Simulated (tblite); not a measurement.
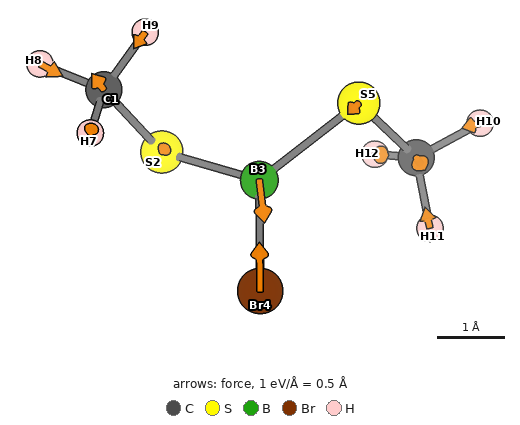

Starting geometry of C2H6BBrS2 (charge +1, multiplicity 2) with the computed forces as orange arrows. Style: ball-and-stick. Shown at a tilt.

Method: GFN2-xTB geometry optimisation, gas phase (tblite 0.8.0). 

Question: What follows when this structure is relaxed?

Answer: It isn't relaxed: the largest force vector, on the Br atom, is 1.80 eV/Å. The final displacements have little in common with the starting forces (cosine between the two patterns 0.23). The atom that moves furthest after the best rigid fit is an S atom (1.58 Å). Largest moves by element: S 1.58 Å, H 1.38 Å, Br 0.94 Å, B 0.82 Å, C 0.49 Å. Some distances before and after: B–Br 1.995 → 1.869 Å, B–S 1.892 → 1.822 Å, B–S 1.869 → 1.822 Å, C–H 1.113 → 1.089 Å. Bond angles that change, for instance: C–S–B 94.4° → 106.8°, B–S–C 94.7° → 106.7°, S–B–S 119.5° → 110.5°. Among other motions, groups turn about B–S by about 90°, B–S by about 90°, C–S by about 45°. The energy falls by 23.4 kcal/mol in 66 geometry steps.

Time and hardware: the GFN2-xTB geometry optimisation behind this (12 atoms in its input) took 0.42 s on one thread of Arm Neoverse V2, with a peak memory of 0.18 GiB. The host was shared with other jobs.
